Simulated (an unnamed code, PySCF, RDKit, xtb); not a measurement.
# BeSbH3O: from the formula to a structure, part 2 of 2

Only the formula BeSbH3O is given. Aim: find the structure of lowest free energy at 400 K, then its properties.

xtb, the unnamed code and PySCF; isolated molecules. Earlier steps stand in the parts before.

### 12 Density, orbitals and dipole (PBE0/def2-TZVPD)

The input, input.yaml:

```yaml
crystal:
  periodic: [false, false, false]
  atoms:
    - symbol: Be
      position_ang: [1.016262, -1.249701, 0.915596]
    - symbol: O
      position_ang: [0.149416, -0.401099, 0.220128]
    - symbol: Sb
      position_ang: [-0.745113, 0.528231, -1.229213]
    - symbol: H
      position_ang: [1.842562, -2.058942, 1.582979]
    - symbol: H
      position_ang: [-2.329960, 0.277219, -0.615042]
    - symbol: H
      position_ang: [-0.692428, 2.071202, -0.475317]
basis:
  gaussian: {orbitals: def2-TZVPD}
hamiltonian: {xc: {name: PBE0}}
output: {forces: true, orbitals: {seedname: orbitals}}
```

Command:

```sh
$ dft run input.yaml --threads 2 --pin off --max-ram 4350MiB --events-out events.jsonl --progress --plain --runs-dir runs
```

Output (excerpt; [...] marks lines left out):

```text
Warning: RAYON_NUM_THREADS=2 ignored (pool sized by the plan → 2); use --threads N
Functional definition: PBE0
  name "PBE0"
[...]
977 factors; their error is unknown
[...]
mean field -9034.09654320 eV, -331.9969244319 hartree, gradient 2.8e-5 eV, S^2 0.000000; 0 other end points of the search recorded, 0 dependent functions left out
[...]
reference -9034.09658004 eV, -331.9969257860 hartree; 19, 19 occupied and 126, 126 virtual orbitals, 977 factors
Total energy: -9034.09658004 eV, -331.9969257860 hartree
Atom 0 at     1.016262    -1.249701     0.915596 Å, force    -0.049999     0.048631    -0.034965 eV/Å
Atom 1 at     0.149416    -0.401099     0.220128 Å, force     0.083422    -0.082083     0.071791 eV/Å
Atom 2 at    -0.745113     0.528231    -1.229213 Å, force    -0.025888     0.026449    -0.037114 eV/Å
Atom 3 at     1.842562    -2.058942     1.582979 Å, force    -0.003244     0.003037    -0.000265 eV/Å
Atom 4 at    -2.329960     0.277219    -0.615042 Å, force    -0.003433     0.000612     0.000113 eV/Å
Atom 5 at    -0.692428     2.071202    -0.475317 Å, force    -0.000858     0.003354     0.000439 eV/Å
Dipole moment:    -0.153007     0.163349    -0.302654 e Å
```

It took 2.7 s on 2 threads of Arm Neoverse V1, shared host.

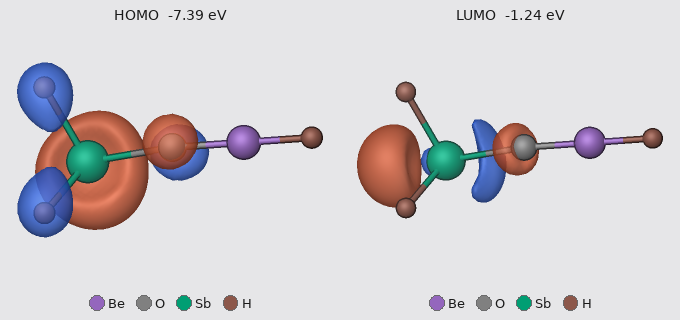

Frontier orbitals of this run, surfaces at ±0.2 Å^-3/2.

### 13 Frequencies after a tight-binding relaxation (GFN2-xTB)

The input, start.xyz:

```xyz
6
c233
Be     1.016262    -1.249701     0.915596
O      0.149416    -0.401099     0.220128
Sb    -0.745113     0.528231    -1.229213
H      1.842562    -2.058942     1.582979
H     -2.329960     0.277219    -0.615042
H     -0.692428     2.071202    -0.475317
```

Command:

```sh
$ xtb start.xyz --gfn 2 --ohess tight
```

Output (excerpt; [...] marks lines left out):

```text
* xtb version 6.7.1
[...]
          :  # basis functions                  21          :
[...]
          :  # electrons                        16          :
[...]
          :  Hamiltonian                  GFN2-xTB          :
[...]
          :  net charge                          0          :
          :  unpaired electrons                  0          :
[...]
   *** convergence criteria satisfied after 30 iterations ***
[...]
   *** GEOMETRY OPTIMIZATION CONVERGED AFTER 12 ITERATIONS ***
[...]
   *** convergence criteria satisfied after 3 iterations ***
[...]
         ::                     SUMMARY                     ::
         :::::::::::::::::::::::::::::::::::::::::::::::::::::
         :: total energy              -8.559730361495 Eh    ::
         :: gradient norm              0.000111677903 Eh/a0 ::
         :: HOMO-LUMO gap              4.577621473064 eV    ::
         ::.................................................::
         :: SCC energy                -8.600065700619 Eh    ::
         :: -> isotropic ES            0.005352332511 Eh    ::
         :: -> anisotropic ES          0.002764023504 Eh    ::
         :: -> anisotropic XC         -0.006501882610 Eh    ::
         :: -> dispersion             -0.002896739225 Eh    ::
         :: repulsion energy           0.040335339124 Eh    ::
         :: add. restraining           0.000000000000 Eh    ::
         :: total charge              -0.000000000000 e     ::
         :::::::::::::::::::::::::::::::::::::::::::::::::::::
[...]
         8        2.0000           -0.3861165             -10.5068 (HOMO)
         9                         -0.2178920              -5.9291 (LUMO)
[...]
     #   Z          covCN         q      C6AA      α(0)
     1   4          1.710     0.575    13.438     8.550
     2   8          1.517    -0.571    24.604     6.690
     3  51          2.751     0.386   357.504    36.006
     4   1          0.887    -0.222    12.688     5.575
     5   1          0.936    -0.083     5.012     3.500
     6   1          0.936    -0.083     5.011     3.500
[...]
          | TOTAL ENERGY               -8.559730361569 Eh   |
          | TOTAL ENTHALPY             -8.530691789221 Eh   |
          | TOTAL FREE ENERGY          -8.565902637736 Eh   |
          | GRADIENT NORM               0.000112384025 Eh/α |
[...]
```

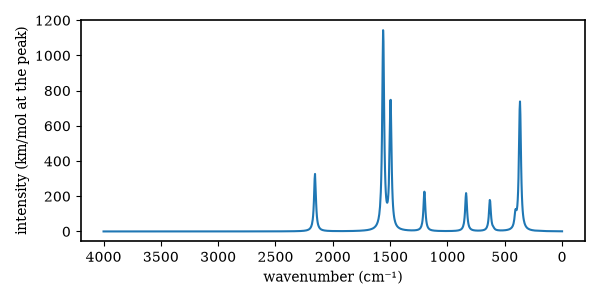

Harmonic infrared spectrum, unscaled, lines broadened by 10 cm⁻¹.

### 14 Electronic excitations (TD-PBE0/def2-SVPD)

An in-house driver calls PySCF's response routines at TD-PBE0/def2-SVPD; it has no typed input.

Output:

```text
coarse grid: 25712 points
cycle   1  E = -328.3261388807  dE = -2.232e+01  |g| = 3.010e+00  |ddm| = 1.588e+01
cycle   2  E = -270.4517324887  dE =  5.787e+01  |g| = 1.323e+01  |ddm| = 6.063e+01
cycle   3  E = -329.3003914893  dE = -5.885e+01  |g| = 2.928e+00  |ddm| = 5.913e+01
cycle   4  E = -331.5944662577  dE = -2.294e+00  |g| = 1.187e+00  |ddm| = 4.286e+00
cycle   5  E = -331.8117537530  dE = -2.173e-01  |g| = 5.697e-01  |ddm| = 1.803e+00
cycle   6  E = -331.8766554917  dE = -6.490e-02  |g| = 7.034e-02  |ddm| = 5.569e-01
cycle   7  E = -331.8786127238  dE = -1.957e-03  |g| = 1.900e-02  |ddm| = 1.638e-01
cycle   8  E = -331.8787048701  dE = -9.215e-05  |g| = 2.397e-03  |ddm| = 2.677e-02
cycle   9  E = -331.8787062570  dE = -1.387e-06  |g| = 5.225e-04  |ddm| = 3.782e-03
final grid: 52400 points
cycle  10  E = -331.8787718942  dE = -1.156e-08  |g| = 6.755e-04  |ddm| = 2.568e-03
cycle  11  E = -331.8787716574  dE =  2.368e-07  |g| = 1.296e-03  |ddm| = 2.042e-03
cycle  12  E = -331.8787720090  dE = -3.516e-07  |g| = 9.096e-05  |ddm| = 1.148e-03
cycle  13  E = -331.8787720118  dE = -2.808e-09  |g| = 5.471e-06  |ddm| = 1.783e-04
cycle  14  E = -331.8787720118  dE = -1.330e-11  |g| = 1.880e-06  |ddm| = 1.512e-05
converged SCF energy = -331.8787720118

Static polarisability (au): isotropic 62.136, principal 56.841 57.312 72.255

Singlet excitations
state   eV       nm        f      main configurations
  1   4.9299    251.5   0.04701   H->L 0.98
  2   6.0855    203.7   0.00731   H-1->L 0.94
  3   6.3137    196.4   0.11510   H->L+2 0.91
  4   6.3547    195.1   0.10219   H->L+1 0.89
  5   6.6379    186.8   0.00105   H->L+3 0.98
  6   6.7314    184.2   0.01852   H->L+4 0.88
  7   6.9191    179.2   0.03770   H-2->L 0.98
  8   7.4217    167.1   0.00191   H-3->L 0.75, H-1->L+1 0.17

Triplet excitations (Tamm-Dancoff, eV): 4.0700 4.9102 5.7038
```

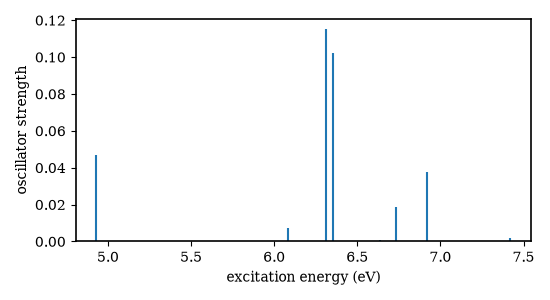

Vertical excitations as sticks.

The roots found:

| excited state | energy (eV) | strength |
| --- | --- | --- |
| 1 | 4.930 | 0.0470 |
| 2 | 6.085 | 0.0073 |
| 3 | 6.314 | 0.1151 |
| 4 | 6.355 | 0.1022 |
| 5 | 6.638 | 0.0010 |
| 6 | 6.731 | 0.0185 |
| 7 | 6.919 | 0.0377 |
| 8 | 7.422 | 0.0019 |

### 15 The cation at the same geometry (PBE0/def2-TZVPD)

input.yaml, as its differences from that of step 12:

```diff
@@ -17,3 +17,4 @@
   gaussian: {orbitals: def2-TZVPD}
-hamiltonian: {xc: {name: PBE0}}
-output: {forces: true, orbitals: {seedname: orbitals}}
+total_charge: 1
+magnetization: {spin_polarized: true, initial_magnetization: 1}
+hamiltonian: {xc: pbe0}
```

Command:

```sh
$ dft run input.yaml --threads 2 --pin off --max-ram 4350MiB --events-out events.jsonl --progress --plain --runs-dir runs
```

Output:

```text
Warning: RAYON_NUM_THREADS=2 ignored (pool sized by the plan → 2); use --threads N
[... 2 set-up lines as earlier in the session ...]
  parameter a = 0.25
  parameter kappa = 0.804
  parameter beta = 0.06672455060314922
  exchange = (1 - a)*pbe_x(kappa = kappa, mu = beta*pi^2/3) + a*exact_x
  correlation = pbe_c(beta = beta)
977 factors; their error is unknown
mean field evaluation 1: about -9006.0542 eV, gradient 7.3e1 eV
mean field evaluation 2: about -8811.8794 eV, gradient 1.5e2 eV
mean field evaluation 4: about -9023.7137 eV, gradient 1.4e1 eV
mean field evaluation 8: about -9024.4044 eV, gradient 5.9e-1 eV
mean field evaluation 16: about -9024.5675 eV, gradient 1.1e-3 eV
mean field evaluation 32: about -9019.8771 eV, gradient 1.6e1 eV
mean field -9024.56746347 eV, -331.6467372109 hartree, gradient 1.7e-5 eV, S^2 0.757305; 5 other end points of the search recorded, 0 dependent functions left out
reference -9024.56749958 eV, -331.6467385379 hartree; 19, 18 occupied and 126, 127 virtual orbitals, 977 factors
Total energy: -9024.56749958 eV, -331.6467385379 hartree
```

Run time: 7.2 s. Hardware: 2 threads of Arm Neoverse V1, shared host.

Difference from the parent: 9.53 eV.

### 16 The anion at the same geometry (PBE0/def2-TZVPD)

The input, input.yaml:

```yaml
crystal:
  periodic: [false, false, false]
  atoms:
    - {symbol: Be, position_ang: [1.016262, -1.249701, 0.915596]}
    - {symbol: O, position_ang: [0.149416, -0.401099, 0.220128]}
    - {symbol: Sb, position_ang: [-0.745113, 0.528231, -1.229213]}
    - {symbol: H, position_ang: [1.842562, -2.058942, 1.582979]}
    - {symbol: H, position_ang: [-2.329960, 0.277219, -0.615042]}
    - {symbol: H, position_ang: [-0.692428, 2.071202, -0.475317]}
basis:
  gaussian:
    orbitals: def2-TZVPD
total_charge: -1
magnetization:
  spin_polarized: true
  initial_magnetization: 1
hamiltonian:
  xc: pbe0
scf:
  lower_state_search: "off"
```

Command:

```sh
$ dft run input.yaml --threads 2 --pin off --max-ram 4350MiB --events-out events.jsonl --progress --plain --runs-dir runs
```

Output (excerpt; [...] marks lines left out):

```text
Warning: RAYON_NUM_THREADS=2 ignored (pool sized by the plan → 2); use --threads N
[... 2 set-up lines as earlier in the session ...]
[...]
977 factors; their error is unknown
[...]
mean field -9033.85247449 eV, -331.9879550723 hartree, gradient 7.5e-6 eV, S^2 0.752047; 0 other end points of the search recorded, 0 dependent functions left out
reference -9033.85251915 eV, -331.9879567137 hartree; 20, 19 occupied and 125, 126 virtual orbitals, 977 factors
Total energy: -9033.85251915 eV, -331.9879567137 hartree
Checks for a lower state left out: stability, starts, cluster_reference, orbital_swaps, neighbouring_geometries, increment
```

Run time: 3 s. Hardware: 2 threads of Arm Neoverse V1, shared host.

Parent less the species with the added electron: -0.24 eV. The extra electron isn't bound at this geometry, so the number measures the basis, not the molecule.

### 17 The triplet at the same geometry (PBE0/def2-TZVPD)

The input, input.yaml:

```yaml
crystal:
  periodic: [false, false, false]
  atoms:
    - symbol: Be
      position_ang: [1.016262, -1.249701, 0.915596]
    - symbol: O
      position_ang: [0.149416, -0.401099, 0.220128]
    - symbol: Sb
      position_ang: [-0.745113, 0.528231, -1.229213]
    - symbol: H
      position_ang: [1.842562, -2.058942, 1.582979]
    - symbol: H
      position_ang: [-2.329960, 0.277219, -0.615042]
    - symbol: H
      position_ang: [-0.692428, 2.071202, -0.475317]
basis:
  gaussian:
    orbitals: def2-TZVPD
magnetization:
  spin_polarized: true
  initial_magnetization: 2
hamiltonian:
  xc: pbe0
```

Command:

```sh
$ dft run input.yaml --threads 2 --pin off --max-ram 4350MiB --events-out events.jsonl --progress --plain --runs-dir runs
```

Output (excerpt; [...] marks lines left out):

```text
Warning: RAYON_NUM_THREADS=2 ignored (pool sized by the plan → 2); use --threads N
[... 7 set-up lines as earlier in the session ...]
977 factors; their error is unknown
mean field evaluation 1: about -9022.1660 eV, gradient 4.6e1 eV
mean field evaluation 2: about -8952.5351 eV, gradient 1.2e2 eV
mean field evaluation 4: about -9029.7701 eV, gradient 5.4e0 eV
mean field evaluation 8: about -9029.8970 eV, gradient 6.2e-2 eV
mean field evaluation 16: about -9030.0599 eV, gradient 4.3e-4 eV
mean field -9030.05988911 eV, -331.8485801305 hartree, gradient 3.7e-5 eV, S^2 2.004436; 2 other end points of the search recorded, 0 dependent functions left out
reference -9030.05993516 eV, -331.8485818228 hartree; 20, 18 occupied and 125, 127 virtual orbitals, 977 factors
Total energy: -9030.05993516 eV, -331.8485818228 hartree
```

It took 5.1 s on 2 threads of Arm Neoverse V1, shared host.

It lies 4.04 eV above the singlet.

### 18 Stability of the closed-shell solution (PBE0/def2-SVP)

The input, job.py:

```python
from pyscf import gto, dft

mol = gto.Mole()
mol.atom = '''
Be   1.016262  -1.249701   0.915596
O    0.149416  -0.401099   0.220128
Sb  -0.745113   0.528231  -1.229213
H    1.842562  -2.058942   1.582979
H   -2.329960   0.277219  -0.615042
H   -0.692428   2.071202  -0.475317
'''
mol.verbose = 3
mol.charge = 0
mol.ecp = {'Sb': 'def2-svp'}
mol.basis = 'def2-svp'
mol.max_memory = 3100
mol.build()

myscf = dft.RKS(mol)
myscf.xc = 'pbe0'
myscf = myscf.density_fit(auxbasis='def2-universal-jkfit')
myscf.grids.level = 3
myscf.max_cycle = 100
myscf.kernel()
if not myscf.converged:
    myscf = myscf.newton().run(myscf.mo_coeff, myscf.mo_occ)

etot = myscf.e_tot
print('E = %.10f Eh' % etot)
mo_i, mo_e, stable_i, stable_e = myscf.stability(internal=True, external=True, return_status=True)
print('stable: internal', stable_i, 'external', stable_e)
```

Command:

```sh
$ OMP_NUM_THREADS=2 python job.py
```

Output:

```text
converged SCF energy = -331.867748540645
E = -331.8677485406 Eh
<class 'pyscf.df.df_jk.DFRKS'> wavefunction is stable in the internal stability analysis
<class 'pyscf.df.df_jk.DFRKS'> wavefunction is stable in the real -> complex stability analysis
<class 'pyscf.df.df_jk.DFRKS'> wavefunction is stable in the RHF/RKS -> UHF/UKS stability analysis
stable: internal True external True
```

### 19 Summary of results

What follows sums up all 2 parts.

| quantity | value |
| --- | --- |
| lowest structure found | [BeH][O][SbH2], singlet, Cs |
| next finalist | [BeH]1[OH][SbH]1 ‡, singlet, 22.2 kcal/mol higher in G |
| share at equilibrium, among the finalists | 100.0 % |
| funnel | 24 starts, 7 minima at GFN2-xTB, 9 screening runs, 3 relaxed, 2 ranked |
| harmonic wavenumbers, lowest and highest (PBE0-D4/def2-TZVP) | 45 and 2158 cm⁻¹ |
| rotational constants, same geometry | 2.567, 0.1095, 0.1091 cm⁻¹ |
| dipole moment (PBE0/def2-TZVPD) | 1.81 D |
| HOMO energy (PBE0/def2-TZVPD) | -7.39 eV |
| LUMO energy (PBE0/def2-TZVPD) | -1.24 eV |
| HOMO–LUMO gap (PBE0/def2-TZVPD) | 6.15 eV |
| lowest excitation (TD-PBE0/def2-SVPD) | 4.93 eV (f = 0.047) |
| strongest of the states computed, same level | 6.31 eV (f = 0.115) |
| lowest triplet excitation, same level, Tamm-Dancoff | 4.07 eV |
| vertical ionisation energy | 9.53 eV |
| vertical electron affinity | -0.24 eV (unbound: the value depends on the basis) |
| vertical triplet less singlet | +4.04 eV |

**Reading.** The search ends on `[BeH][O][SbH2]`. Among the finalists first place is clear (22.2 kcal/mol); structures outside the list aren't covered. GFN2-xTB, HF/STO-3G, r2SCAN-D4/def2-SVP, PBE0-D4/def2-TZVP, HF/def2-TZVPP and MP2/def2-TZVPP already put its bonding pattern lowest among the structures in one piece. Spin-orbit coupling, which matters for elements this heavy, is left out. The search is not exhaustive (a finite list of starts, one conformer a finalist), so a lower isomer can't be ruled out. Patterns outside the rules of the enumeration were met only by chance. The lowest isomer need not be the one that is made and kept in a bottle, which depends on barriers.

‡ marks the bonded skeleton alone, with all bonds drawn single: no Lewis structure was assigned that passes a check against the bond lengths.
